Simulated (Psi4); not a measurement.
# HF/3-21G run of CH2Se (methaneselone)

Aim: the energy change on altering one bond length of CH2Se (methaneselone) at HF/3-21G, from 2 runs. 

The calculation is run with Psi4 1.11.

### 1 The molecule

CH2Se: 4 atoms, total charge 0, spin state singlet. As SMILES, `C=[Se]`. The shape is that of a PBE0-D4/def2-TZVP optimisation.

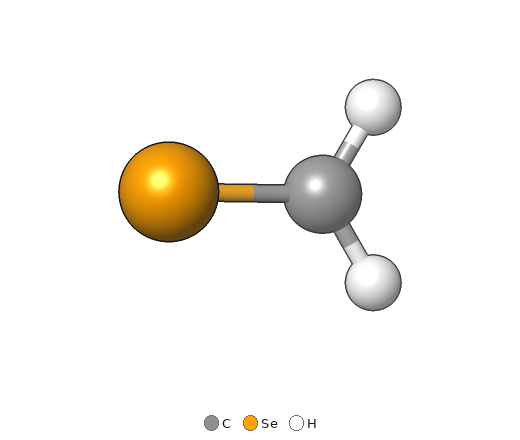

The structure, seen from a chosen angle (carbon grey, selenium orange, hydrogen white).

### 2 Energy and gradient at HF/3-21G

ch2se.inp reads:

```
memory 2200 mb

molecule molecule1 {
  C     -0.129440    -0.027430    -0.068180
  Se     1.384110     0.293380     0.729180
  H     -0.586530    -1.013730    -0.053570
  H     -0.668140     0.747780    -0.607410
  units angstrom
  symmetry c1
  no_reorient
  no_com
}

set {
  puream        true
  e_convergence 1e-09
  d_convergence 1e-08
  scf_type      pk
}

E, wfn = gradient("scf/3-21G", return_wfn=True)
oeprop(wfn, "QUADRUPOLE", "MULLIKEN_CHARGES", "WIBERG_LOWDIN_INDICES")
print_variables()
```

On the command line:

```console
$ psi4 -i ch2se.inp -o ch2se.out -n 1
```

ch2se.out, cut to the lines that bear on the results:

```text
[...]
  Running in c1 symmetry.
[...]
  Nuclear repulsion =   82.595050733865449
[...]
  Multiplicity = 1
[...]
  Nalpha       = 21
  Nbeta        = 21
[...]
    Number of basis functions: 35
[...]
   @RHF iter   1: -2426.98498527461970   -2.88044e+00   1.93835e-02 DIIS/ADIIS
[...]
   @RHF iter  10: -2427.24976777790152   -1.27329e-11   8.43950e-09 DIIS
[...]
    Orbital Energies [Eh]
    ---------------------
    Doubly Occupied:
       1A   -457.946129     2A    -60.363471     3A    -53.866978
       4A    -53.866537     5A    -53.865190     6A    -11.255690
       7A     -8.851908     8A     -6.559525     9A     -6.557174
      10A     -6.548229    11A     -2.533549    12A     -2.532111
      13A     -2.521877    14A     -2.520285    15A     -2.517494
      16A     -1.025439    17A     -0.788098    18A     -0.634715
      19A     -0.501416    20A     -0.383779    21A     -0.321884
[...]
  @RHF Final Energy: -2427.24976777790152
   => Energetics <=
    Nuclear Repulsion Energy =             82.5950507338654489
    One-Electron Energy =               -3547.7666828087194517
    Two-Electron Energy =                1037.9218642969524353
    Total Energy =                      -2427.2497677779019796
[...]
  -Total Gradient:
     Atom            X                  Y                   Z
    ------   -----------------  -----------------  -----------------
       1        0.017828021985     0.003784677288     0.009393365021
       2       -0.010935907457    -0.002318798071    -0.005761642391
       3       -0.003009517626    -0.010169601751     0.001150752978
       4       -0.003882596299     0.008703722535    -0.004782475461
[...]
 Multipole Moments:
 ------------------------------------------------------------------------------------
     Multipole            Electronic (a.u.)      Nuclear  (a.u.)        Total (a.u.)
 ------------------------------------------------------------------------------------
 L = 1.  Multiply by 2.5417464519 to convert [e a0] to [Debye]
 Dipole X            :        -85.7001858           85.0914006           -0.6087852
 Dipole Y            :        -18.1653261           18.0362831           -0.1290430
 Dipole Z            :        -45.1489243           44.8281965           -0.3207277
 Magnitude           :                                                    0.7000984
 L = 2.  Multiply by 1.3450342976 to convert [e a0^2] to [Debye ang]
 Quadrupole XX       :       -255.0301430          235.7860315          -19.2441115
 Quadrupole XY       :        -49.7961262           49.7186896           -0.0774366
[...]
  Mulliken Charges: (a.u.)
   Center  Symbol    Alpha    Beta     Spin     Total
       1     C     3.39001  3.39001  0.00000 -0.78002
       2    SE    16.87330 16.87330  0.00000  0.25340
       3     H     0.36835  0.36835  0.00000  0.26331
       4     H     0.36835  0.36835  0.00000  0.26331
   Total alpha = 21.00000, Total beta = 21.00000, Total charge = -0.00000
  Wiberg Bond Indices using Orthogonal Lowdin Orbitals:
[...]
```

Run time: 1.9 s. Hardware: 1 thread of AMD EPYC 7R43 (Zen 3), shared host; peak memory 0.19 GiB.

### 3 The distorted shape: the energy at HF/3-21G

ch2se.dat reads:

```
memory 2.2 GB

molecule m {
  C     -0.11507298     0.22766853    -0.13298192
  Se     2.74512199     0.83391157     1.37381011
  H     -1.10838106    -1.91567206    -0.10123263
  H     -1.13306845     1.69260312    -1.15197894
  units au
  symmetry c1
}

set basis 3-21G
set reference rhf
set puream true
set e_convergence 1e-09
set d_convergence 1e-08
set scf_type pk

e, wfn = energy('scf', return_wfn=True)
```

On the command line:

```console
$ psi4 -i ch2se.dat -o ch2se.out -n 1
```

ch2se.out, cut to the lines that bear on the results:

```text
[...]
  Running in c1 symmetry.
[...]
  Nuclear repulsion =   81.828014618121998
[...]
  Multiplicity = 1
[...]
  Nalpha       = 21
  Nbeta        = 21
[...]
    Number of basis functions: 35
[...]
   @RHF iter   1: -2426.95636843806687   -2.93821e+00   1.96900e-02 ADIIS/DIIS
[...]
   @RHF iter  11: -2427.23387592124300   -1.36424e-12   1.63988e-09 DIIS
[...]
    Orbital Energies [Eh]
    ---------------------
    Doubly Occupied:
       1A   -457.947199     2A    -60.364557     3A    -53.868068
       4A    -53.867598     5A    -53.866264     6A    -11.272133
       7A     -8.853142     8A     -6.560857     9A     -6.558268
      10A     -6.549462    11A     -2.534785    12A     -2.533305
      13A     -2.523221    14A     -2.521381    15A     -2.518702
      16A     -1.018858    17A     -0.774553    18A     -0.606142
      19A     -0.499228    20A     -0.384350    21A     -0.320912
[...]
  @RHF Final Energy: -2427.23387592124300
   => Energetics <=
    Nuclear Repulsion Energy =             81.8280146181219976
    One-Electron Energy =               -3546.2378146883338559
    Two-Electron Energy =                1037.1759241489689884
    Total Energy =                      -2427.2338759212429977
[...]
 Multipole Moments:
 ------------------------------------------------------------------------------------
     Multipole            Electronic (a.u.)      Nuclear  (a.u.)        Total (a.u.)
 ------------------------------------------------------------------------------------
 L = 1.  Multiply by 2.5417464519 to convert [e a0] to [Debye]
 Dipole X            :          5.4741905           -6.0621434           -0.5879529
 Dipole Y            :          1.3168386           -1.4234159           -0.1065773
 Dipole Z            :          2.8389484           -3.1538854           -0.3149370
 Magnitude           :                                                    0.6754500
[...]
```

Run time: 1.9 s. Hardware: 1 thread of AMD EPYC 7R43 (Zen 3), shared host; peak memory 0.19 GiB.

### 4 Summary of results

Level: HF/3-21G.

| quantity | value |
| --- | --- |
| first shape: total energy | -2427.24977 Eh |
| first shape: dipole moment | 1.78 D |
| first shape: HOMO energy | -8.76 eV |
| first shape: LUMO energy | 1.19 eV |
| first shape: HOMO–LUMO gap | 9.95 eV |
| first shape: largest force on an atom | 1.054 eV/Å |
| distorted shape: total energy | -2427.23388 Eh |
| distorted shape: dipole moment | 1.72 D |
| distorted shape: HOMO energy | -8.73 eV |
| distorted shape: LUMO energy | 1.19 eV |
| distorted shape: HOMO–LUMO gap | 9.92 eV |
| energy change with the C1–H3 bond stretched from 1.087 to 1.250 Å | 0.432 eV |

With the C1–H3 bond stretched from 1.087 to 1.250 Å the energy rises by 0.43 eV (41.7 kJ/mol). The first shape isn't relaxed at this level, so the change isn't measured from a minimum. The largest force (first shape) is 1.05 eV/Å: the shape isn't a stationary point for this species at this level.
